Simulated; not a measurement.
```cif
data_structure
_symmetry_space_group_name_H-M 'P 1'
_symmetry_Int_Tables_number 1
_cell_length_a 7.3203
_cell_length_b 7.3203
_cell_length_c 3.1282
_cell_angle_alpha 90.000
_cell_angle_beta 90.000
_cell_angle_gamma 90.000
_cell_volume 167.63
loop_
_atom_site_label
_atom_site_type_symbol
_atom_site_fract_x
_atom_site_fract_y
_atom_site_fract_z
_atom_site_occupancy
Ga1 Ga 0.00000 0.00000 0.00000 1
Ru1 Ru 0.50000 0.50000 0.00000 1
C1 C 0.19643 0.80357 0.00000 1
C2 C 0.80357 0.19643 0.00000 1
C3 C 0.19643 0.19643 0.00000 1
C4 C 0.80357 0.80357 0.00000 1
N1 N 0.30936 0.69064 0.00000 1
N2 N 0.69064 0.30936 0.00000 1
N3 N 0.30936 0.30936 0.00000 1
N4 N 0.69064 0.69064 0.00000 1
```

Space group P4/mmm; a structure generated by program, which may or may not match a known phase; spin-polarised.

Level of theory: DFT PBE, scalar-relativistic, plane waves, PAW.

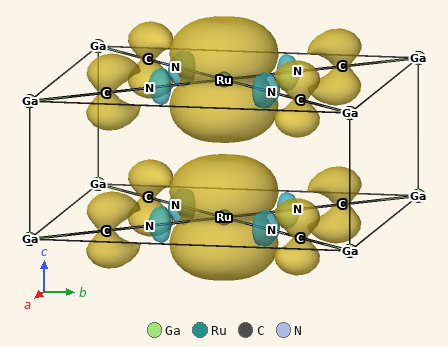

GaRuC$_{4}$N$_{4}$. Isosurfaces of the magnetisation density (up minus down) at +0.01 (yellow) and −0.01 e/Å³ (cyan), seen slightly off an axis. Sticks mark near contacts.

The density is the valence pseudo-density of a PAW calculation; it isn't the true density close to the nuclei.

**Describe the spin distribution.**

The largest spin moments sit on Ru: +0.5 μB in one cell of 10 atoms: parallel main moments, as they must be, since the calculation's own cell holds one magnetic site. The cell of the calculation (10 atoms) carries 0.9 μB of net spin moment.

Run time: the PBE cell relaxation behind this (10 atoms in its input) needed 2.4 min (wall time) on one thread of AMD EPYC 9R45 (Zen 5), with a peak memory of 1 GiB. Launch command: `dft run input.yaml --threads 1 --pin off --max-ram 2560MiB --backend cpu --events-out ev --progress --plain --runs-dir out`. The host was shared with other jobs. The program was a development build.
